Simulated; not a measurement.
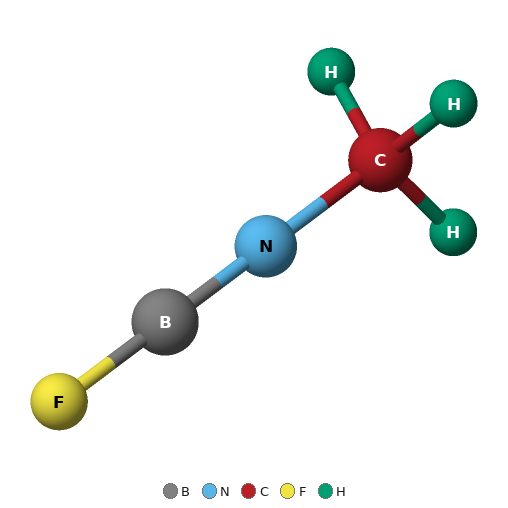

Harmonic vibrations computed with RKS PBE0-D4/def2-TZVP at a stationary point of the same level.

### Is this a minimum or a saddle point?

A minimum: no imaginary frequency, and the lowest mode lies at 172 cm⁻¹.

### How many vibrational modes are there, and where do they lie?

15 modes: 172, 172, 443, 443, 758, 1147, 1147, 1300, 1459, 1490, 1490, 2240, 3025, 3086, 3086 cm⁻¹.

Timing: the PBE0-D4/def2-TZVP vibrational analysis behind this (7 atoms in its input) took 22 s on 4 threads (processor not recorded). The program was a development build.
